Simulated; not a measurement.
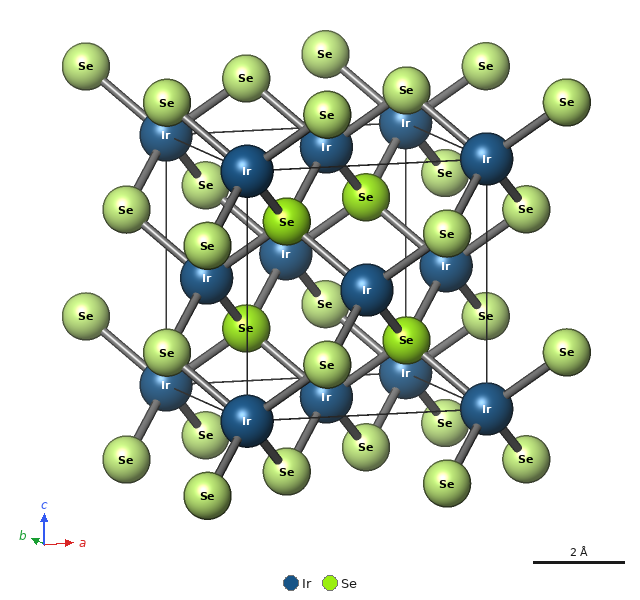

Ball-and-stick representation of a periodic structure, projected slightly off an axis. The parallelepiped is the conventional unit cell. Atoms of adjacent cells appear where they bond to atoms in the box, in fainter colours.

IrSe, zinc blende (sphalerite type), space group F-43m (No. 216), a = 5.564 Å, b = 5.564 Å, c = 5.564 Å, α = 90.00°, β = 90.00°, γ = 90.00°. The initial geometry was a structure type filled with these elements by a generator (whether the compound takes this form wasn't checked). Earlier steps of the study, as a rule a relaxation of our own, may have changed the cell and positions, so they can lie some per cent off the listed ones. The program was used for an electronic-structure calculation on it.

This one geometry was computed with an electronic-structure code (DFT, plane waves, PAW) at five levels of theory: PBEsol, LDA, r2SCAN, PBE and PBE with spin-orbit coupling.

Which level gives the highest pressure at this volume, and what does that say about its equilibrium volume?

Highest: PBE with spin-orbit coupling (0.6 GPa), which points to the largest equilibrium volume. Lowest, with the smallest volume: LDA (-7.5 GPa). Levels within 0.5 GPa of each other can't be told apart.

How does the band gap change with the level of theory?

All levels give a metal.

Collect the results in a table.

| level | cutoff (eV) | k-mesh of the run's cell | gap (eV) | pressure (GPa) |
| --- | --- | --- | --- | --- |
| PBEsol | 420 | 10×10×10 | metal | -5.0 |
| LDA | 420 | 10×10×10 | metal | -7.5 |
| r2SCAN | 500 | 10×10×10 | metal | -3.4 |
| PBE | 420 | 10×10×10 | metal | 0.0 |
| PBE with spin-orbit coupling | 420 | 10×10×10 | metal | 0.6 |

Gaps are taken on the k-mesh, the band path or extra points of each run.

Wall time of the runs with 2 atoms in the input: LDA single point, 2.3 s; PBEsol single point, 2.5 s; r2SCAN single point, 5.3 s; PBE single point with spin-orbit coupling, 15 s; PBE single point, 17 s. They ran on 2 threads of Arm Neoverse V2. Launch command: `dft run input.yaml --threads 2 --pin off --max-ram 2662MiB --backend cpu --events-out ev --progress --plain --runs-dir out`. Each time covers all that its run computed. The hosts were shared, so the times are rough. The program was a development build.
